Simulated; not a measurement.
# CH₃ClF₃NW: single-point calculation

CH₃ClF₃NW, SMILES C[N]=[W]([F])([F])([F])[Cl], set up with RKS PBE1PBE/def2-mTZVP.

The geometry was changed on purpose from one at this level: PBE0-D4/def2-TZVP.

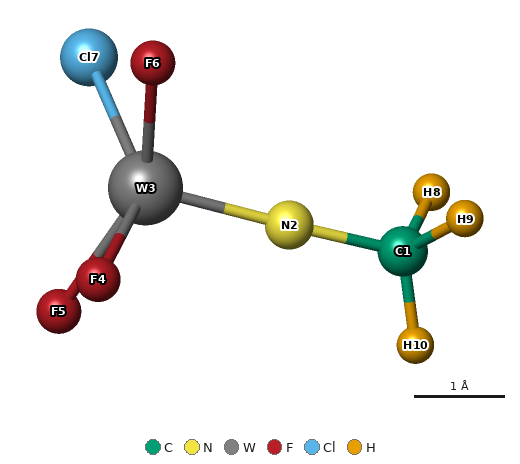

**Figure 1.** The structure as given in the input (ball-and-stick view, seen at a tilt; atoms are numbered from 1 in the order of the input). Sticks mark near contacts. Bond lengths as drawn: Cl–W 2.29 Å, C–H 1.08 to 1.14 Å, C–N 1.34 Å, F–W 1.82 to 1.93 Å and N–W 1.70 Å.

The input
```yaml
crystal:
  periodic: [false, false, false]
  atoms:
    - {symbol: C, position_ang: [0.482112, -1.679756, -0.087658]}
    - {symbol: N, position_ang: [0.058456, -0.408689, 0.008407]}
    - {symbol: W, position_ang: [-0.404934, 1.219899, 0.122752]}
    - {symbol: F, position_ang: [-2.279430, 1.268566, 0.139207]}
    - {symbol: F, position_ang: [-0.700171, 1.666239, -1.728928]}
    - {symbol: F, position_ang: [-0.511065, 1.592899, 1.899547]}
    - {symbol: Cl, position_ang: [1.540741, 2.417363, 0.028473]}
    - {symbol: H, position_ang: [1.625757, -1.695583, -0.054912]}
    - {symbol: H, position_ang: [0.217298, -2.233120, 0.877427]}
    - {symbol: H, position_ang: [0.089070, -2.181647, -0.955126]}
basis:
  gaussian: {orbitals: def2-mTZVP, fitting: {mean_field: cc-pVTZ-jkfit}}
hamiltonian: {xc: {name: PBE1PBE}}
output: {forces: true}
```

Machine: 4 threads of Arm Neoverse V1, 23 GiB of memory available, shared host.

Launched with:
```bash
dft run in.yaml --threads 4 --pin off --events-out ev --progress --plain --max-ram 11315MiB
```

What the program printed
```
Error: YAML parse error: error: line 16 column 19: hamiltonian.xc: no functional is named "PBE1PBE"; the names, which are not case-sensitive, are SVWN5, SPW92, PBE, PBE0, PBEsol, revPBE, revPBE0, RPBE, rPW86-PBE, HSE06, wPBEh, LC-wPBE, HISS, HF, BLYP, B3LYP, B3LYP5, BHLYP, CAM-B3LYP, r2SCAN, r2SCANh, r2SCAN0, r2SCAN50, B97, wB97, wB97X, wB97X-V, B97M-V, wB97M-V, B2PLYP, B2GP-PLYP, PBE0-DH, PBE-QIDH
  --> <input>:16:19
   |
14 | basis:
15 |   gaussian: {orbitals: def2-mTZVP, fitting: {mean_field: cc-pVTZ-jkfit}}
16 | hamiltonian: {xc: {name: PBE1PBE}}
   |                   ^ hamiltonian.xc: no functional is named "PBE1PBE"; the names, which are not case-sensitive, are SVWN5, SPW92, PBE, PBE0, PBEsol, revPBE, revPBE0, RPBE, rPW86-PBE, HSE06, wPBEh, LC-wPBE, HISS, HF, BLYP, B3LYP, B3LYP5, BHLYP, CAM-B3LYP, r2SCAN, r2SCANh, r2SCAN0, r2SCAN50, B97, wB97, wB97X, wB97X-V, B97M-V, wB97M-V, B2PLYP, B2GP-PLYP, PBE0-DH, PBE-QIDH
17 | output: {forces: true}
   |
```

Outcome

| quantity | value |
| --- | --- |
| outcome | refused by the program |

What went wrong

The input was spoiled on purpose: method. The program refused the input: “YAML parse error: error: line 16 column 19: hamiltonian.xc: no functional is named "PBE1PBE" …”

Timing: the run behind this (10 atoms in its input) lasted 0.05 s of wall time on 4 threads of Arm Neoverse V1. The machine was shared with other jobs. The program was a development build.
